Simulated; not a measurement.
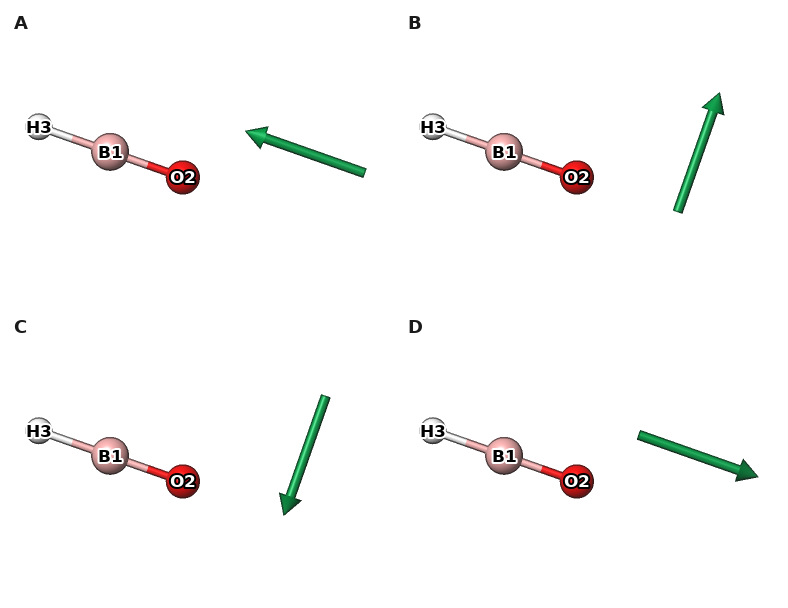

The same molecule four times, each with an arrow. The computed structure is the end point of a PBE0-D4/def2-TZVP optimisation. Properties computed with RKS PBE0-D4/def2-TZVP.

Which arrow points along the dipole moment, from the negative to the positive end?

Answer. A. The dipole moment is 2.76 D; it points from the side of O2 to the side of H3 (the outermost atoms at the two ends).

Run time: the PBE0-D4/def2-TZVP vibrational analysis behind this (3 atoms in its input) took 2.5 s (wall time) on 4 threads of Arm Neoverse V2. The host was shared with other jobs. The program was a development build.
